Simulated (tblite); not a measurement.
# C₄H₁₀N₂Si: geometry relaxation (part 1 of 3)

System: C₄H₁₀N₂Si, SMILES CN([SiH3])CCC#N.
Method: GFN2-xTB geometry optimisation, gas phase (tblite 0.8.0).

It belongs to a series of runs on one base structure; here: H on C replaced by CH2CN.

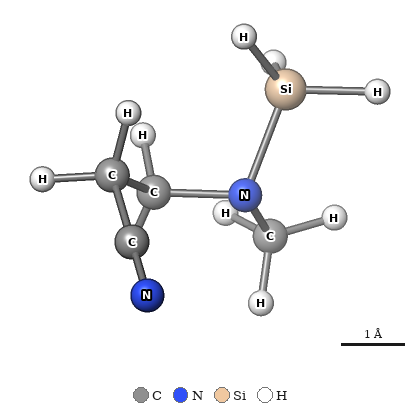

Fig. 1: The starting structure (ball-and-stick view, seen at a tilt).

Input file:
```
{"job": {"kind": "relax", "xc": "GFN2-xTB", "basis": "xTB"}, "charge": 0, "multiplicity": 1}
C     -1.173600     1.259700     0.801400
N     -0.276500     0.088000     0.617700
Si    -1.395900    -1.286900     0.210000
C      0.467300     0.460700    -0.592400
C      1.710400    -0.395700    -0.763700
C      2.604300    -0.200300     0.369600
N      3.304000    -0.027000     1.263400
H     -1.438800     1.583300    -0.220800
H     -0.568400     2.029200     1.288800
H     -2.091000     0.965000     1.345900
H     -2.136900    -1.679500     1.425100
H     -0.648200    -2.350000    -0.396600
H     -2.463800    -0.727500    -0.681000
H     -0.237000     0.180600    -1.429400
H      0.635400     1.533300    -0.645500
H      1.455600    -1.448800    -0.930500
H      2.246100     0.028100    -1.671700
```

The first line tells a small driver script what to run in tblite; the rest is the geometry in Å.

Command:
```bash
OMP_NUM_THREADS=1 python <driver script> task.json out
```

Log:
```
step      E/eV     max force
  0    -576.50820    1.949
  1    -576.68635    1.543
  2    -576.68957    4.857
  3    -576.83889    0.851
  4    -576.89237    0.832
  5    -576.98828    0.954
  6    -577.04348    0.607
  7    -577.10022    0.571
  8    -577.13490    0.495
  9    -577.16497    0.462
 10    -577.19226    0.392
 11    -577.22020    0.421
 12    -577.25188    0.435
 13    -577.28237    0.432
 14    -577.30228    0.413
 15    -577.31632    0.398
 16    -577.33181    0.360
 17    -577.34649    0.325
 18    -577.35622    0.260
 19    -577.36212    0.189
 20    -577.36693    0.240
 21    -577.37196    0.217
 22    -577.37657    0.171
 23    -577.37967    0.107
 24    -577.38162    0.105
 25    -577.38327    0.100
 26    -577.38494    0.104
 27    -577.38624    0.088
 28    -577.38710    0.076
 29    -577.38782    0.074
 30    -577.38875    0.079
 31    -577.39005    0.100
 32    -577.39158    0.118
 33    -577.39304    0.104
 34    -577.39427    0.090
 35    -577.39532    0.079
 36    -577.39631    0.072
 37    -577.39722    0.071
 38    -577.39788    0.055
 39    -577.39837    0.057
 40    -577.39890    0.057
 41    -577.39956    0.069
 42    -577.40021    0.070
 43    -577.40073    0.061
 44    -577.40121    0.057
 45    -577.40187    0.068
 46    -577.40284    0.078
 47    -577.40404    0.083
 48    -577.40522    0.077
 49    -577.40634    0.088
 50    -577.40768    0.099
 51    -577.40969    0.126
 52    -577.41241    0.150
 53    -577.41549    0.178
 54    -577.41886    0.201
 55    -577.42225    0.423
 56    -577.42589    0.270
 57    -577.43072    0.233
 58    -577.43389    0.230
 59    -577.43640    0.106
 60    -577.43846    0.125
 61    -577.44013    0.073
 62    -577.44124    0.078
 63    -577.44237    0.076
 64    -577.44325    0.076
 65    -577.44418    0.072
 66    -577.44499    0.064
 67    -577.44579    0.053
 68    -577.44654    0.063
 69    -577.44727    0.064
 70    -577.44782    0.060
 71    -577.44834    0.049
 72    -577.44887    0.050
 73    -577.44951    0.065
 74    -577.45017    0.061
 75    -577.45073    0.058
 76    -577.45117    0.056
 77    -577.45157    0.056
 78    -577.45204    0.067
 79    -577.45279    0.067
 80    -577.45395    0.094
 81    -577.45544    0.112
 82    -577.45707    0.212
 83    -577.45889    0.231
 84    -577.46087    0.295
 85    -577.46318    0.204
 86    -577.46602    0.275
 87    -577.46932    0.256
 88    -577.47254    0.165
 89    -577.47184    0.699
 90    -577.47716    0.290
 91    -577.47911    0.107
 92    -577.48053    0.324
 93    -577.48217    0.112
 94    -577.48305    0.060
 95    -577.48514    0.124
 96    -577.48620    0.099
 97    -577.48765    0.160
 98    -577.48860    0.071
 99    -577.48930    0.072
100    -577.48963    0.115
101    -577.49006    0.111
102    -577.49046    0.070
103    -577.49114    0.052
104    -577.49160    0.049
105    -577.49215    0.085
106    -577.49255    0.062
107    -577.49286    0.104
108    -577.49320    0.081
109    -577.49359    0.077
110    -577.49406    0.077
111    -577.49439    0.070
112    -577.49473    0.076
113    -577.49508    0.040
114    -577.49548    0.060
115    -577.49589    0.067
116    -577.49615    0.055
117    -577.49636    0.047
118    -577.49648    0.050
119    -577.49665    0.029
120    -577.49675    0.030
121    -577.49686    0.030
122    -577.49699    0.029
123    -577.49712    0.031
124    -577.49730    0.034
125    -577.49745    0.030
126    -577.49755    0.023
127    -577.49763    0.022
128    -577.49776    0.028
129    -577.49800    0.038
130    -577.49839    0.048
131    -577.49884    0.052
132    -577.49921    0.058
133    -577.49955    0.048
134    -577.49996    0.078
135    -577.50057    0.085
136    -577.50127    0.095
137    -577.50174    0.041
138    -577.50201    0.045
139    -577.50220    0.036
140    -577.50239    0.031
141    -577.50258    0.036
142    -577.50270    0.031
143    -577.50276    0.026
144    -577.50281    0.026
145    -577.50286    0.021
146    -577.50290    0.021
147    -577.50293    0.017
148    -577.50297    0.012
149    -577.50301    0.021
150    -577.50308    0.031
151    -577.50318    0.035
152    -577.50332    0.030
153    -577.50347    0.027
154    -577.50364    0.031
155    -577.50382    0.032
156    -577.50398    0.028
157    -577.50413    0.024
158    -577.50428    0.033
159    -577.50450    0.055
160    -577.50487    0.091
161    -577.50568    0.135
162    -577.50729    0.174
163    -577.50937    0.161
164    -577.51169    0.166
165    -577.51226    0.237
166    -577.51590    0.329
167    -577.51697    0.129
168    -577.51932    0.190
169    -577.52161    0.364
170    -577.52319    0.152
171    -577.52354    0.188
172    -577.52561    0.154
173    -577.52697    0.116
174    -577.53146    0.223
175    -577.53280    0.110
176    -577.53406    0.131
177    -577.53527    0.097
178    -577.53663    0.099
179    -577.53776    0.143
180    -577.53994    0.096
181    -577.54207    0.143
182    -577.54313    0.113
183    -577.54375    0.080
184    -577.54447    0.066
185    -577.54536    0.061
186    -577.54565    0.046
187    -577.54593    0.045
188    -577.54622    0.121
189    -577.54641    0.063
190    -577.54670    0.050
191    -577.54698    0.040
192    -577.54712    0.049
193    -577.54729    0.056
194    -577.54746    0.039
195    -577.54761    0.022
196    -577.54773    0.019
197    -577.54781    0.020
198    -577.54786    0.020
199    -577.54788    0.011
200    -577.54790    0.014
201    -577.54791    0.008
```

Trajectory as extended XYZ (Å, eV, eV/Å), 28 of the 202 frames kept, from step=0 to step=201:
```
17
Properties=species:S:1:pos:R:3:forces:R:3 step=0 energy=-576.50820
C    -1.1736    1.2597    0.8014    0.2720  -0.6720   0.0390
N    -0.2765    0.0880    0.6177   -1.7740   0.0170  -0.7380
Si   -1.3959   -1.2869    0.2100   -0.2240   0.9030   0.9740
C     0.4673    0.4607   -0.5924   -1.0670  -1.5250  -0.5800
C     1.7104   -0.3957   -0.7637    1.1800   1.0620  -0.6150
C     2.6043   -0.2003    0.3696    0.0770  -0.2290   0.2150
N     3.3040   -0.0270    1.2634   -0.4550  -0.0990  -0.6340
H    -1.4388    1.5833   -0.2208   -0.4410   0.3170   0.5590
H    -0.5684    2.0292    1.2888   -0.4800   0.0190   0.1390
H    -2.0910    0.9650    1.3459    0.7090   0.5140  -0.0510
H    -2.1369   -1.6795    1.4251    0.4070   0.0980  -0.1720
H    -0.6482   -2.3500   -0.3966    0.2240  -0.3060  -0.2110
H    -2.4638   -0.7275   -0.6810    0.4120  -0.3150   0.0130
H    -0.2370    0.1806   -1.4294    0.8370   0.6980  -0.1170
H     0.6354    1.5333   -0.6455    0.4610  -0.0740   0.2220
H     1.4556   -1.4488   -0.9305    0.2030   0.2890   0.2090
H     2.2461    0.0281   -1.6717   -0.3400  -0.6980   0.7490
17
Properties=species:S:1:pos:R:3:forces:R:3 step=7 energy=-577.10022
C    -1.1907    1.2752    0.7956   -0.1340  -0.0150   0.0910
N    -0.4220    0.0776    0.4699   -0.2090   0.2210  -0.0570
Si   -1.4479   -1.3158    0.2448    0.0230   0.3530   0.1480
C     0.4247    0.3971   -0.6650    0.0470   0.2070  -0.1590
C     1.7312   -0.3766   -0.7726    0.1990  -0.2040  -0.1980
C     2.5932   -0.2035    0.3636    0.0970   0.1530   0.2480
N     3.2946   -0.0449    1.2537   -0.1130  -0.0420  -0.1230
H    -1.5856    1.7207   -0.1275   -0.0410   0.1020   0.1400
H    -0.6070    2.0261    1.3335    0.2850  -0.1350  -0.1650
H    -2.0382    1.0392    1.4307   -0.0450  -0.1960   0.0690
H    -2.0791   -1.6773    1.5043    0.1030   0.0260   0.0350
H    -0.6462   -2.3360   -0.3834    0.1990  -0.3380  -0.0480
H    -2.4236   -0.8259   -0.7192   -0.4530  -0.2330  -0.2570
H    -0.1241    0.2836   -1.6235    0.1730   0.0880   0.1840
H     0.7099    1.4363   -0.5595    0.0060   0.4760  -0.0650
H     1.5321   -1.4333   -0.8875   -0.0460  -0.4180  -0.0130
H     2.2717   -0.0306   -1.6679   -0.0890  -0.0470   0.1680
17
Properties=species:S:1:pos:R:3:forces:R:3 step=15 energy=-577.31632
C    -1.2230    1.3091    0.8070    0.0360  -0.0180   0.0160
N    -0.5486    0.1393    0.2810    0.0900   0.0050   0.0540
Si   -1.4902   -1.3075    0.1708    0.0560   0.1200   0.0530
C     0.4550    0.4677   -0.7103   -0.0430  -0.0080  -0.1820
C     1.7178   -0.4152   -0.7496    0.1050   0.0040  -0.0590
C     2.5735   -0.2214    0.3848    0.0440   0.1590   0.2190
N     3.2726   -0.0351    1.2700   -0.0120  -0.0240   0.0390
H    -1.7417    1.8897    0.0311    0.1080  -0.0650  -0.0540
H    -0.5030    1.9634    1.3039    0.0010   0.0030   0.0190
H    -1.9784    1.0010    1.5267    0.1060  -0.0370   0.0540
H    -1.9514   -1.6179    1.5207   -0.0630   0.0970  -0.0230
H    -0.6319   -2.3740   -0.3089    0.1630  -0.1290  -0.1190
H    -2.5883   -1.1131   -0.7849   -0.1340  -0.1170   0.0060
H     0.0248    0.4309   -1.7164   -0.1080  -0.0170  -0.2110
H     0.7831    1.5017   -0.5596    0.0120  -0.0150   0.1640
H     1.5345   -1.4858   -0.8394   -0.3940  -0.0110   0.0530
H     2.2882   -0.1208   -1.6368    0.0310   0.0510  -0.0300
17
Properties=species:S:1:pos:R:3:forces:R:3 step=22 energy=-577.37657
C    -1.1934    1.2989    0.8131   -0.0080  -0.0270  -0.0450
N    -0.5479    0.1434    0.2256   -0.0090  -0.0200   0.1140
Si   -1.4763   -1.3118    0.1380   -0.0620  -0.0320   0.0420
C     0.4618    0.4989   -0.7484   -0.1520   0.0180  -0.0760
C     1.7029   -0.4057   -0.7415    0.0280   0.0760  -0.0810
C     2.5417   -0.1986    0.4077   -0.0900  -0.0990  -0.0150
N     3.2445   -0.0325    1.2927    0.0250   0.0610   0.1310
H    -1.7256    1.8873    0.0550   -0.0190   0.0190   0.0290
H    -0.4633    1.9506    1.2997    0.0630  -0.0640  -0.0110
H    -1.9150    0.9730    1.5592    0.0410  -0.0010  -0.0260
H    -1.9428   -1.5513    1.5041    0.0220   0.0230  -0.0490
H    -0.5964   -2.3858   -0.3241   -0.0040   0.0450  -0.0250
H    -2.6459   -1.2406   -0.7684    0.1410  -0.0010   0.0470
H     0.0429    0.4732   -1.7663    0.0470   0.0730  -0.0030
H     0.7894    1.5219   -0.5416   -0.0140   0.0490  -0.0400
H     1.4080   -1.4533   -0.7943    0.0240  -0.0310   0.0250
H     2.3086   -0.1557   -1.6203   -0.0340  -0.0880  -0.0150
17
Properties=species:S:1:pos:R:3:forces:R:3 step=30 energy=-577.38875
C    -1.1806    1.2930    0.8150    0.0060   0.0080  -0.0060
N    -0.5480    0.1452    0.2057   -0.0480   0.0080   0.0350
Si   -1.4618   -1.3165    0.1422   -0.0560  -0.0320  -0.0210
C     0.4564    0.5122   -0.7681   -0.0760   0.0110  -0.0200
C     1.6901   -0.4046   -0.7433    0.0000   0.0220  -0.0540
C     2.5118   -0.1967    0.4197   -0.0320  -0.0040  -0.0320
N     3.1951   -0.0216    1.3190   -0.0330   0.0250   0.0530
H    -1.7270    1.8963    0.0779    0.0230   0.0010   0.0320
H    -0.4252    1.9228    1.2908   -0.0100   0.0270   0.0270
H    -1.8888    0.9630    1.5718    0.0470   0.0070  -0.0110
H    -1.9357   -1.5309    1.5084    0.0480  -0.0130  -0.0360
H    -0.5790   -2.3764   -0.3398    0.0240  -0.0190   0.0250
H    -2.6218   -1.2737   -0.7680    0.0230   0.0210  -0.0040
H     0.0474    0.5100   -1.7904    0.0110  -0.0460   0.0200
H     0.7751    1.5369   -0.5522    0.0650   0.0050  -0.0130
H     1.3814   -1.4496   -0.7729   -0.0100  -0.0230   0.0110
H     2.3035   -0.1974   -1.6255    0.0180   0.0010  -0.0040
17
Properties=species:S:1:pos:R:3:forces:R:3 step=37 energy=-577.39722
C    -1.1611    1.2984    0.8296    0.0310  -0.0280  -0.0090
N    -0.5499    0.1538    0.1966    0.0410  -0.0180  -0.0420
Si   -1.4464   -1.3187    0.1295    0.0100   0.0060   0.0130
C     0.4465    0.5145   -0.7870    0.0240  -0.0210  -0.0540
C     1.6755   -0.4116   -0.7578    0.0090   0.0080   0.0120
C     2.4653   -0.1848    0.4240   -0.0290  -0.0170  -0.0250
N     3.0916    0.0068    1.3606    0.0120   0.0280   0.0240
H    -1.7136    1.9176    0.1123   -0.0120   0.0010   0.0090
H    -0.3928    1.9160    1.2993    0.0090   0.0260   0.0470
H    -1.8538    0.9554    1.5926   -0.0060   0.0380   0.0300
H    -1.8989   -1.5402    1.4990   -0.0180  -0.0150  -0.0060
H    -0.5495   -2.3810   -0.3296   -0.0270   0.0170   0.0040
H    -2.5943   -1.2701   -0.7920   -0.0050  -0.0160  -0.0060
H     0.0305    0.5016   -1.8055    0.0110  -0.0030   0.0090
H     0.7867    1.5360   -0.5808   -0.0380  -0.0220  -0.0280
H     1.3596   -1.4557   -0.7608    0.0080   0.0100  -0.0470
H     2.2979   -0.2260   -1.6399   -0.0190   0.0080   0.0680
17
Properties=species:S:1:pos:R:3:forces:R:3 step=45 energy=-577.40187
C    -1.1372    1.3018    0.8454   -0.0100  -0.0290  -0.0200
N    -0.5466    0.1580    0.1903    0.0170  -0.0190  -0.0270
Si   -1.4425   -1.3152    0.1266    0.0030  -0.0130   0.0130
C     0.4405    0.5094   -0.8070    0.0050  -0.0260  -0.0420
C     1.6689   -0.4180   -0.7599    0.0250   0.0470  -0.0130
C     2.4295   -0.1828    0.4397   -0.0300  -0.0100  -0.0370
N     3.0321    0.0403    1.3850    0.0020  -0.0090   0.0170
H    -1.6979    1.9250    0.1396    0.0010   0.0620  -0.0050
H    -0.3654    1.9134    1.3186    0.0380  -0.0090  -0.0220
H    -1.8256    0.9632    1.6136   -0.0100  -0.0270   0.0400
H    -1.8976   -1.5538    1.4919   -0.0210   0.0230  -0.0030
H    -0.5469   -2.3812   -0.3258   -0.0070   0.0110  -0.0060
H    -2.5823   -1.2779   -0.8054   -0.0130   0.0040   0.0040
H     0.0242    0.4783   -1.8257   -0.0110  -0.0350   0.0410
H     0.7738    1.5378   -0.6243   -0.0110  -0.0500   0.0050
H     1.3538   -1.4630   -0.7882    0.0300   0.0580   0.0190
H     2.3123   -0.2235   -1.6242   -0.0100   0.0200   0.0370
```

The GFN2-xTB geometry optimisation behind this (17 atoms in its input) took 1.1 s on one thread of Arm Neoverse V2, with a peak memory of 0.18 GiB. The host was shared, so the time is rough.
